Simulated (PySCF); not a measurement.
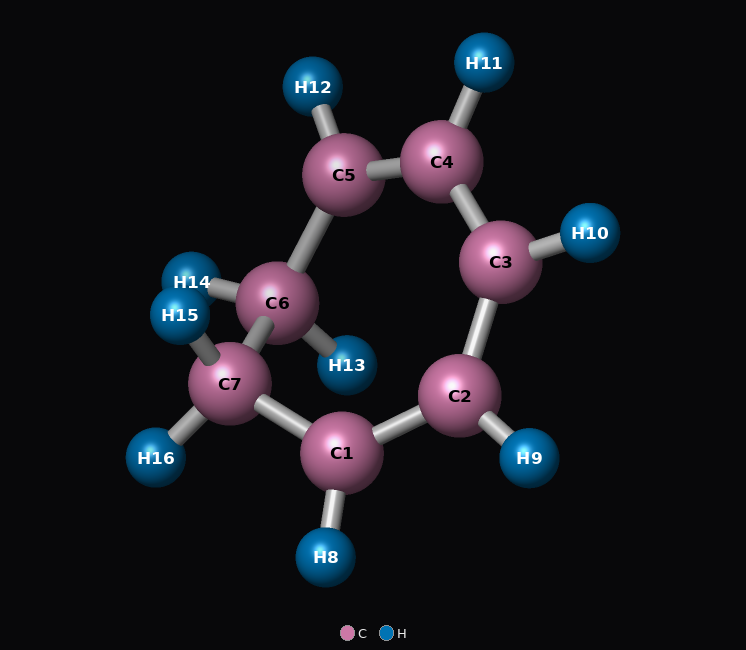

State: neutral, doublet. Computed geometry: GFN2-xTB optimisation. No frequency run is at hand to confirm it as a minimum. Level of theory: UKS B3LYP, pcH-1 on C H, non-relativistic (PySCF 2.14.0). Fermi-contact and spin-dipolar terms alone, no spin-orbit part.

Which nucleus has the largest dipolar (anisotropic) hyperfine coupling?

Answer. 13C at C3: principal values −42.5, −39.9, 82.4 MHz.

List the isotropic and dipolar parts for the nuclei with the largest dipolar parts, one of each equivalent set.

| atom | isotope | a_iso (MHz) | dipolar part (MHz) |
| --- | --- | --- | --- |
| C3 | 13C | 47.8 | −42.5, −39.9, 82.4 |
| C1 | 13C | 39.9 | −37.2, −35.3, 72.5 |
| C2 | 13C | −37.3 | −24.5, 9.8, 14.6 |
| H10 | 1H | −35.7 | −20.4, −0.3, 20.6 |
| H8 | 1H | −29.0 | −17.9, −0.6, 18.5 |
| H9 | 1H | 12.3 | −4.1, −1.6, 5.7 |
| H14 | 1H | 12.7 | −2.7, −1.7, 4.4 |
| H13 | 1H | 51.1 | −3.1, 0.1, 3.1 |

The PySCF run behind this (16 atoms in its input) took 50 s (wall time) on one thread (processor not recorded).
